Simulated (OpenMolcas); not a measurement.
Excited-state calculation of MoNF₅ (charge −3) (part 2 of 3)

The same run, continued: MoNF₅, charge −3, multiplicity 2; MC-PDFT (tPBE)/ANO-R1, sfX2C (OpenMolcas 26.06). The geometry comes from this level: GFN2-xTB.

Geometry of the input (Å):
```
Mo -0.0031  -0.0013  0.3564
N  -0.0209  -0.0106  2.0702
F  0.0187  0.0131  -2.2653
F  2.0891  0.0067  -0.0189
F  -2.0869  -0.0071  -0.0602
F  -0.0032  2.0853  -0.0303
F  0.0062  -2.0861  -0.0520
```

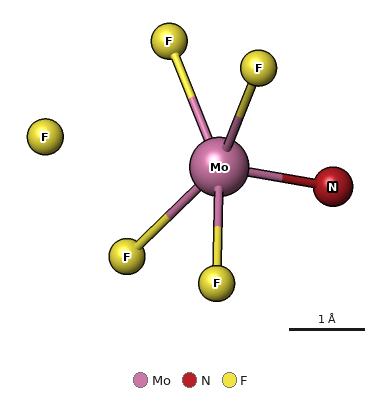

*The input geometry (ball-and-stick view, seen at a tilt). Sticks mark near contacts.*

## What the program printed, continued
```
      Charge (e):
                      =   -3.0000
      Dipole Moment (debye):
      Origin of the operator (angstrom)=   -0.0007   -0.0002    0.0859
                   X= -3.6111E-02               Y= -8.7808E-03               Z=  4.4970E+00           Total=  4.4971E+00
      Center of Charge (angstrom)
                     X=    0.00243286               Y=    0.00058404               Z=   -0.30253417
      Quadrupole Moment (debye*angstrom):
      Origin of the operator (angstrom)=   -0.0007   -0.0002    0.0859
                  XX= -8.4426E+01              XY= -3.0119E-02              XZ=  6.9511E-02              YY= -8.4334E+01
                  YZ=  6.1930E-02              ZZ= -9.4628E+01
      In traceless form (debye*angstrom)
                  XX=  5.0542E+00              XY= -4.5179E-02              XZ=  1.0427E-01              YY=  5.1933E+00
                  YZ=  9.2896E-02              ZZ= -1.0248E+01
--

      Mulliken spin population analysis for root number:  1
      ---------------------------------------------------

++    Molecular charges:
      ------------------

      Mulliken spin population per centre
      ---------------------------

                MO1     N2      F3      F4      F5      F6      F7
      Total    0.9459  0.0009  0.0000  0.0132  0.0133  0.0134  0.0133

      Total electronic spin=    1.000000
--

      LoProp population analysis for root number:  1
      -----------------------------------------------

++    LoProp analysis:
      ----------------

++    Static properties:
      ------------------

      LoProp Charges per center

                   MO1      N2       F3       F4       F5       F6       F7
      Nuclear     42.0000   7.0000   9.0000   9.0000   9.0000   9.0000   9.0000
      Electronic -40.5058  -7.6212  -9.8929  -9.7454  -9.7452  -9.7444  -9.7451

      Total        1.4942  -0.6212  -0.8929  -0.7454  -0.7452  -0.7444  -0.7451
--

      Natural Bond Order analysis for root number:  1

++    Natural Bond Order analysis
      ---------------------------
      Based on LoProp computed density
      -------------------------------------------------------------------------------------
      Atom A       Atom B       Bond Order
      -------------------------------------------------------------------------------------
      NBO located      0.988 non-bonded electrons on atom MO1
      NBO located      1.009 non-bonded electrons on atom MO1
      NBO located      1.009 non-bonded electrons on atom MO1
      NBO located      0.999 non-bonded electrons on atom MO1
      NBO located      1.000 non-bonded electrons on atom MO1
      NBO located      1.000 non-bonded electrons on atom MO1
      NBO located      1.000 non-bonded electrons on atom MO1
      NBO located      1.000 non-bonded electrons on atom MO1
      NBO located      1.000 non-bonded electrons on atom MO1
      NBO located      1.000 non-bonded electrons on atom MO1
      NBO located      1.000 non-bonded electrons on atom MO1
      NBO located      1.000 non-bonded electrons on atom MO1
      NBO located      1.000 non-bonded electrons on atom MO1
      NBO located      1.000 non-bonded electrons on atom MO1
      NBO located      1.000 non-bonded electrons on atom MO1
      NBO located      1.000 non-bonded electrons on atom MO1
      NBO located      1.000 non-bonded electrons on atom MO1
      NBO located      0.999 non-bonded electrons on atom N2
      NBO located      1.000 non-bonded electrons on atom F3
      NBO located      0.977 non-bonded electrons on atom F3
      NBO located      1.000 non-bonded electrons on atom F4
      NBO located      1.000 non-bonded electrons on atom F5
      NBO located      1.000 non-bonded electrons on atom F6
      NBO located      1.000 non-bonded electrons on atom F7
      The remaining   25.869 electrons are to be considered as diffuse
--

--

      Von Neumann Entropy (Root   2) =  0.50000

      Mulliken population analysis for root number:  2
      -----------------------------------------------

++    Molecular charges:
      ------------------

      Mulliken charges per centre
      ---------------------------

                MO1     N2      F3      F4      F5      F6      F7
      Total   41.2211  7.5062  9.8155  9.6148  9.6146  9.6134  9.6144

      N-E      0.7789 -0.5062 -0.8155 -0.6148 -0.6146 -0.6134 -0.6144

      Total electronic charge=   97.000000

      Total            charge=   -3.000000
--

      Expectation values of various properties for root number:  2
      -----------------------------------------------------------

++    Molecular properties:
      ---------------------

      Charge (e):
                      =   -3.0000
      Dipole Moment (debye):
      Origin of the operator (angstrom)=   -0.0007   -0.0002    0.0859
                   X= -3.1142E-02               Y= -7.5584E-03               Z=  3.8234E+00           Total=  3.8235E+00
      Center of Charge (angstrom)
                     X=    0.00208799               Y=    0.00049921               Z=   -0.25578893
      Quadrupole Moment (debye*angstrom):
      Origin of the operator (angstrom)=   -0.0007   -0.0002    0.0859
                  XX= -1.2645E+02              XY= -2.8194E-02              XZ=  7.0583E-02              YY= -1.2637E+02
                  YZ=  5.9236E-02              ZZ= -1.3653E+02
      In traceless form (debye*angstrom)
                  XX=  4.9956E+00              XY= -4.2290E-02              XZ=  1.0587E-01              YY=  5.1218E+00
                  YZ=  8.8854E-02              ZZ= -1.0117E+01
--

      Mulliken spin population analysis for root number:  2
      ---------------------------------------------------

++    Molecular charges:
      ------------------

      Mulliken spin population per centre
      ---------------------------

                MO1     N2      F3      F4      F5      F6      F7
      Total    1.1235 -0.0275 -0.0249 -0.0178 -0.0178 -0.0177 -0.0178

      Total electronic spin=    1.000000
--

      LoProp population analysis for root number:  2
      -----------------------------------------------

++    LoProp analysis:
      ----------------

++    Static properties:
      ------------------

      LoProp Charges per center

                   MO1      N2       F3       F4       F5       F6       F7
      Nuclear     42.0000   7.0000   9.0000   9.0000   9.0000   9.0000   9.0000
      Electronic -40.5594  -7.6333  -9.8963  -9.7282  -9.7280  -9.7269  -9.7278

      Total        1.4406  -0.6333  -0.8963  -0.7282  -0.7280  -0.7269  -0.7278
--

      Natural Bond Order analysis for root number:  2

++    Natural Bond Order analysis
      ---------------------------
      Based on LoProp computed density
      -------------------------------------------------------------------------------------
      Atom A       Atom B       Bond Order
      -------------------------------------------------------------------------------------
      NBO located      0.975 non-bonded electrons on atom MO1
      NBO located      1.009 non-bonded electrons on atom MO1
      NBO located      1.009 non-bonded electrons on atom MO1
      NBO located      0.999 non-bonded electrons on atom MO1
      NBO located      1.000 non-bonded electrons on atom MO1
      NBO located      1.000 non-bonded electrons on atom MO1
      NBO located      1.000 non-bonded electrons on atom MO1
      NBO located      1.000 non-bonded electrons on atom MO1
      NBO located      1.000 non-bonded electrons on atom MO1
      NBO located      1.000 non-bonded electrons on atom MO1
      NBO located      1.000 non-bonded electrons on atom MO1
      NBO located      1.000 non-bonded electrons on atom MO1
      NBO located      1.000 non-bonded electrons on atom MO1
      NBO located      1.000 non-bonded electrons on atom MO1
      NBO located      1.000 non-bonded electrons on atom MO1
      NBO located      1.000 non-bonded electrons on atom MO1
      NBO located      1.000 non-bonded electrons on atom MO1
      NBO located      0.999 non-bonded electrons on atom N2
      NBO located      1.000 non-bonded electrons on atom F3
      NBO located      0.974 non-bonded electrons on atom F3
      NBO located      1.000 non-bonded electrons on atom F4
      NBO located      1.000 non-bonded electrons on atom F5
      NBO located      1.000 non-bonded electrons on atom F6
      NBO located      1.000 non-bonded electrons on atom F7
      The remaining   25.627 electrons are to be considered as diffuse
--

--

      Von Neumann Entropy (Root   3) =  0.50000

      Mulliken population analysis for root number:  3
      -----------------------------------------------

++    Molecular charges:
      ------------------

      Mulliken charges per centre
      ---------------------------

                MO1     N2      F3      F4      F5      F6      F7
      Total   40.7320  7.8698  9.8419  9.6455  9.6455  9.6321  9.6332

      N-E      1.2680 -0.8698 -0.8419 -0.6455 -0.6455 -0.6321 -0.6332

      Total electronic charge=   97.000000

      Total            charge=   -3.000000
--

      Expectation values of various properties for root number:  3
      -----------------------------------------------------------

++    Molecular properties:
      ---------------------

      Charge (e):
                      =   -3.0000
      Dipole Moment (debye):
      Origin of the operator (angstrom)=   -0.0007   -0.0002    0.0859
                   X= -7.3744E-03               Y=  6.8122E-03               Z=  1.9169E+00           Total=  1.9170E+00
      Center of Charge (angstrom)
                     X=    0.00043856               Y=   -0.00049808               Z=   -0.12348231
      Quadrupole Moment (debye*angstrom):
      Origin of the operator (angstrom)=   -0.0007   -0.0002    0.0859
                  XX= -8.4489E+01              XY=  1.8417E-01              XZ=  1.4553E-01              YY= -8.2642E+01
                  YZ=  1.1264E-01              ZZ= -1.0221E+02
      In traceless form (debye*angstrom)
                  XX=  7.9368E+00              XY=  2.7626E-01              XZ=  2.1830E-01              YY=  1.0708E+01
                  YZ=  1.6896E-01              ZZ= -1.8644E+01
--

      Mulliken spin population analysis for root number:  3
      ---------------------------------------------------

++    Molecular charges:
      ------------------

      Mulliken spin population per centre
      ---------------------------

                MO1     N2      F3      F4      F5      F6      F7
      Total    0.6344  0.3361  0.0016  0.0129  0.0132  0.0009  0.0010

      Total electronic spin=    1.000000
--

      LoProp population analysis for root number:  3
      -----------------------------------------------

++    LoProp analysis:
      ----------------

++    Static properties:
      ------------------

      LoProp Charges per center

                   MO1      N2       F3       F4       F5       F6       F7
      Nuclear     42.0000   7.0000   9.0000   9.0000   9.0000   9.0000   9.0000
      Electronic -40.1608  -8.0116  -9.8953  -9.7405  -9.7405  -9.7252  -9.7262

      Total        1.8392  -1.0116  -0.8953  -0.7405  -0.7405  -0.7252  -0.7262
--

      Natural Bond Order analysis for root number:  3

++    Natural Bond Order analysis
      ---------------------------
      Based on LoProp computed density
      -------------------------------------------------------------------------------------
      Atom A       Atom B       Bond Order
      -------------------------------------------------------------------------------------
      NBO located      0.988 non-bonded electrons on atom MO1
      NBO located      1.009 non-bonded electrons on atom MO1
      NBO located      1.006 non-bonded electrons on atom MO1
      NBO located      0.999 non-bonded electrons on atom MO1
      NBO located      1.000 non-bonded electrons on atom MO1
      NBO located      1.000 non-bonded electrons on atom MO1
      NBO located      1.000 non-bonded electrons on atom MO1
      NBO located      1.000 non-bonded electrons on atom MO1
      NBO located      1.000 non-bonded electrons on atom MO1
      NBO located      1.000 non-bonded electrons on atom MO1
      NBO located      1.000 non-bonded electrons on atom MO1
      NBO located      1.000 non-bonded electrons on atom MO1
      NBO located      1.000 non-bonded electrons on atom MO1
      NBO located      1.000 non-bonded electrons on atom MO1
      NBO located      1.000 non-bonded electrons on atom MO1
      NBO located      1.000 non-bonded electrons on atom MO1
      NBO located      1.000 non-bonded electrons on atom MO1
      NBO located      0.999 non-bonded electrons on atom N2
      NBO located      1.000 non-bonded electrons on atom F3
      NBO located      0.977 non-bonded electrons on atom F3
      NBO located      1.000 non-bonded electrons on atom F4
      NBO located      1.000 non-bonded electrons on atom F5
      NBO located      1.000 non-bonded electrons on atom F6
      NBO located      1.000 non-bonded electrons on atom F7
      The remaining   25.785 electrons are to be considered as diffuse
--

--

      Von Neumann Entropy (Root   4) =  0.50000

      Mulliken population analysis for root number:  4
      -----------------------------------------------

++    Molecular charges:
      ------------------

      Mulliken charges per centre
      ---------------------------

                MO1     N2      F3      F4      F5      F6      F7
      Total   40.7325  7.8691  9.8419  9.6336  9.6333  9.6439  9.6457

      N-E      1.2675 -0.8691 -0.8419 -0.6336 -0.6333 -0.6439 -0.6457

      Total electronic charge=   97.000000

      Total            charge=   -3.000000
--

      Expectation values of various properties for root number:  4
      -----------------------------------------------------------

++    Molecular properties:
      ---------------------

      Charge (e):
                      =   -3.0000
      Dipole Moment (debye):
      Origin of the operator (angstrom)=   -0.0007   -0.0002    0.0859
                   X= -1.1160E-02               Y=  1.4819E-02               Z=  1.9216E+00           Total=  1.9217E+00
      Center of Charge (angstrom)
                     X=    0.00070125               Y=   -0.00105371               Z=   -0.12380736
      Quadrupole Moment (debye*angstrom):
      Origin of the operator (angstrom)=   -0.0007   -0.0002    0.0859
                  XX= -8.2738E+01              XY= -2.4808E-01              XZ=  1.6447E-01              YY= -8.4394E+01
                  YZ=  9.1418E-02              ZZ= -1.0220E+02
      In traceless form (debye*angstrom)
                  XX=  1.0557E+01              XY= -3.7212E-01              XZ=  2.4670E-01              YY=  8.0736E+00
                  YZ=  1.3713E-01              ZZ= -1.8631E+01
--

      Mulliken spin population analysis for root number:  4
      ---------------------------------------------------

++    Molecular charges:
      ------------------

      Mulliken spin population per centre
      ---------------------------

                MO1     N2      F3      F4      F5      F6      F7
      Total    0.6349  0.3354  0.0016  0.0010  0.0009  0.0127  0.0135

      Total electronic spin=    1.000000
--

      LoProp population analysis for root number:  4
      -----------------------------------------------

++    LoProp analysis:
      ----------------

++    Static properties:
      ------------------

      LoProp Charges per center

                   MO1      N2       F3       F4       F5       F6       F7
      Nuclear     42.0000   7.0000   9.0000   9.0000   9.0000   9.0000   9.0000
      Electronic -40.1613  -8.0108  -9.8953  -9.7267  -9.7262  -9.7390  -9.7407

      Total        1.8387  -1.0108  -0.8953  -0.7267  -0.7262  -0.7390  -0.7407
--

      Natural Bond Order analysis for root number:  4
```

Time and hardware: the OpenMolcas run behind this (7 atoms in its input) took 27 s on one thread of Arm Neoverse V2. Command: `pymolcas step6.input > step6.log`. The host was shared, so the time is rough.
